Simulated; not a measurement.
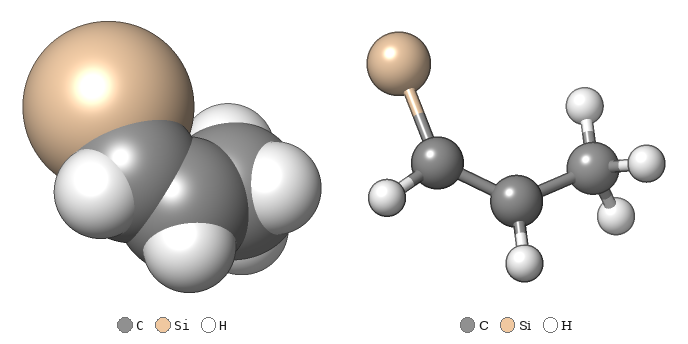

Simulated data, not a measurement (program: the program).

The same structure drawn twice, from different directions.

The species has charge +1 and is a spin singlet.

Description:

Formula C3H5Si(+). This geometry has Cs symmetry. Coordination: 2 C trigonal planar; 1 C tetrahedral.

The run behind this (9 atoms in its input) needed 24 s on 2 threads of Arm Neoverse V2. The host was shared with other jobs. The program was a development build.
